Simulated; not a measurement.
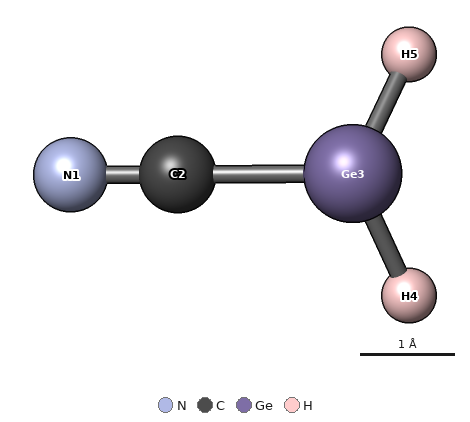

The input geometry of the first run (ball-and-stick view, seen on its broad side; atoms are numbered from 1 in the order of the input). Sticks mark near contacts. Bond lengths as drawn: C–Ge 1.91 Å, C–N 1.15 Å and Ge–H 1.53 Å.

## What a change does: single-point calculation on CH$_{2}$GeN

System: CH$_{2}$GeN, multiplicity 2, SMILES N#[C][GeH2].
Method of the first run: UKS wB97M-V/def2-SVP.

The geometry comes from this level: PBE0-D4/def2-TZVP. Text and figures count atoms from 1; the logs count them from 0 in places.

The input, the first run:
```yaml
crystal:
  periodic: [false, false, false]
  atoms:
    - {symbol: N, position_ang: [1.590708, -1.029346, 1.293199]}
    - {symbol: C, position_ang: [0.838421, -0.535941, 0.570354]}
    - {symbol: Ge, position_ang: [-0.315887, 0.241357, -0.740108]}
    - {symbol: H, position_ang: [-1.658949, -0.498021, -0.695906]}
    - {symbol: H, position_ang: [-0.404293, 1.748351, -0.468940]}
basis:
  gaussian: {orbitals: def2-SVP}
magnetization: {spin_polarized: true, initial_magnetization: 1}
hamiltonian: {xc: {name: wB97M-V}}
output: {orbitals: {seedname: orbitals}}
```

Hardware: 2 CPU threads, shared host.

Output (the first run):
```
Functional definition: wB97M-V
  parameter omega = 0.3/bohr
  parameter cx = 0.15
  parameter cx01 = 1.007
  parameter cx10 = 0.259
  parameter css00 = 0.443
  parameter css04 = -1.437
  parameter css10 = -4.535
  parameter css20 = -3.390
  parameter css43 = 4.278
  parameter cos00 = 1.000
  parameter cos10 = 1.358
  parameter cos20 = 2.924
  parameter cos21 = -8.812
  parameter cos60 = -1.390
  parameter cos61 = 9.142
  parameter b = 6.0
  parameter c = 0.01
  gx(w, u) = 1 - cx + cx01*u + cx10*w
  gss(w, u) = css00 + css04*u^4 + css10*w + css20*w^2 + css43*w^4*u^3
  gos(w, u) = cos00 + cos10*w + (cos20 + cos21*u)*w^2 + (cos60 + cos61*u)*w^6
  exchange = spin_sum(e_x_unif_sr(omega)*gx(b97_w, b97_u_x)) + cx*exact_x_sr(omega) + exact_x_lr(omega)
  correlation = spin_sum(e_c_pw_mod_same_spin*gss(b97_w, b97_u_same))
      + integral(e_c_pw_mod_opposite_spin*gos(b97_w_opposite, b97_u_opposite)) + vv10(b, c)
706 factors; integrals over basis functions are off by at most 1.4e-3 eV
180 factors; integrals over basis functions are off by at most 5.9e-6 eV
mean field evaluation 1: about -59058.7157 eV, gradient 2.8e1 eV
mean field evaluation 2: about -59056.9993 eV, gradient 3.7e1 eV
mean field evaluation 4: about -59062.6808 eV, gradient 2.0e0 eV
mean field evaluation 8: about -59062.7402 eV, gradient 1.7e-1 eV
mean field evaluation 16: about -59062.7409 eV, gradient 1.2e-3 eV
mean field -59062.74090265 eV, -2170.5156940086 hartree, gradient 4.2e-5 eV, S^2 0.752866; 0 other end points of the search recorded, 0 dependent functions left out
reference -59062.74093367 eV, -2170.5156951485 hartree; 24, 23 occupied and 46, 47 virtual orbitals, 706 factors
Total energy: -59062.74093367 eV, -2170.5156951485 hartree
```

The second run used a changed input.

The two runs side by side:

```tsv
quantity	the first run	the second run
outcome	converged	converged
total energy (hartree)	−2170.515695	−2170.936751
HOMO (eV)	−9.06	−9.18
LUMO (eV)	−1.83	−2.02
⟨S²⟩	0.753	0.753
basis functions	70	263
wall time (shared host)	4.9 s	16 s
```

Which change of the input explains these differences?

The change (lines with − go, lines with + come):
```diff
-  gaussian: {orbitals: def2-SVP}
+  gaussian: {orbitals: "def2-QZVPP.json"}
```

The total energy of the second run is 264.2 kcal/mol lower, which measures the change of settings and not a stability. The HOMO goes from −9.06 to −9.18 eV. The LUMO goes from −1.83 to −2.02 eV. The basis functions go from 70 to 263.

Output (the second run):
```
Functional definition: wB97M-V
  parameter omega = 0.3/bohr
  parameter cx = 0.15
  parameter cx01 = 1.007
  parameter cx10 = 0.259
  parameter css00 = 0.443
  parameter css04 = -1.437
  parameter css10 = -4.535
  parameter css20 = -3.390
  parameter css43 = 4.278
  parameter cos00 = 1.000
  parameter cos10 = 1.358
  parameter cos20 = 2.924
  parameter cos21 = -8.812
  parameter cos60 = -1.390
  parameter cos61 = 9.142
  parameter b = 6.0
  parameter c = 0.01
  gx(w, u) = 1 - cx + cx01*u + cx10*w
  gss(w, u) = css00 + css04*u^4 + css10*w + css20*w^2 + css43*w^4*u^3
  gos(w, u) = cos00 + cos10*w + (cos20 + cos21*u)*w^2 + (cos60 + cos61*u)*w^6
  exchange = spin_sum(e_x_unif_sr(omega)*gx(b97_w, b97_u_x)) + cx*exact_x_sr(omega) + exact_x_lr(omega)
  correlation = spin_sum(e_c_pw_mod_same_spin*gss(b97_w, b97_u_same))
      + integral(e_c_pw_mod_opposite_spin*gos(b97_w_opposite, b97_u_opposite)) + vv10(b, c)
1006 factors; their error is unknown
211 factors; integrals over basis functions are off by at most 1.1e-5 eV
mean field evaluation 1: about -59068.8709 eV, gradient 3.4e1 eV
mean field evaluation 2: about -59066.1765 eV, gradient 4.4e1 eV
mean field evaluation 4: about -59074.0635 eV, gradient 2.9e0 eV
mean field evaluation 8: about -59074.1982 eV, gradient 2.4e-1 eV
mean field evaluation 16: about -59074.1984 eV, gradient 6.0e-4 eV
mean field -59074.19838936 eV, -2170.9367488790 hartree, gradient 7.3e-5 eV, S^2 0.753014; 0 other end points of the search recorded, 0 dependent functions left out
reference -59074.19843803 eV, -2170.9367506678 hartree; 24, 23 occupied and 239, 240 virtual orbitals, 1006 factors
Total energy: -59074.19843803 eV, -2170.9367506678 hartree
```
